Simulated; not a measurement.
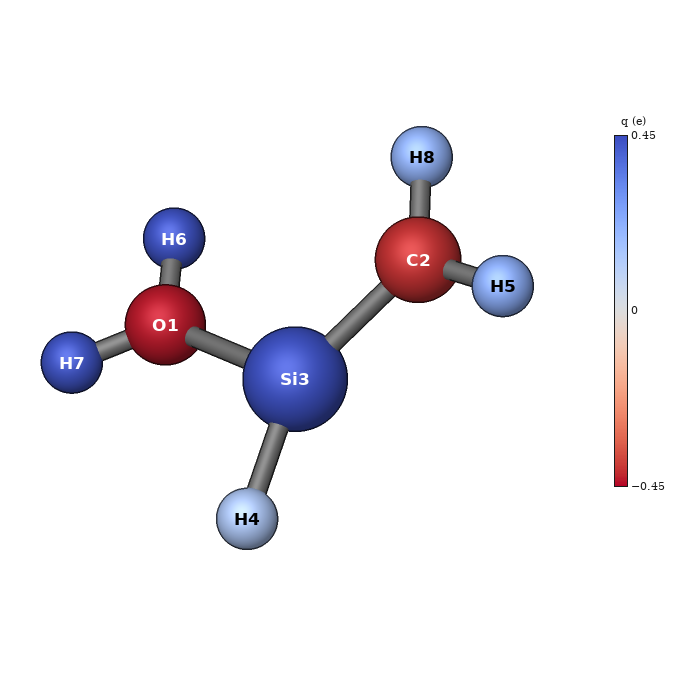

Atoms are coloured by their Mulliken charges. Charge +1, singlet. The computed structure is the end point of a PBE0-D4/def2-TZVP optimisation. No frequency run is at hand to confirm it as a minimum. Properties computed with RKS PBE0-D4/def2-TZVP.

### Which atom carries the highest charge (most positive or least negative)?

Si3, H6, H7 (0.43 e).

### And the lowest?

O1 (−0.43 e).

Give the Mulliken charges atom by atom.

| atom | value (e) |
| --- | --- |
| O1 | −0.43 |
| C2 | −0.41 |
| Si3 | 0.43 |
| H4 | 0.13 |
| H5 | 0.22 |
| H6 | 0.43 |
| H7 | 0.43 |
| H8 | 0.20 |

Mulliken values depend strongly on the basis set and can even reverse the polarity of a bond.

Time and hardware: the PBE0-D4/def2-TZVP run behind this (8 atoms in its input) needed 15 s of wall time on 2 threads of AMD EPYC 9R45. The host was shared with other jobs. The program was a development build.
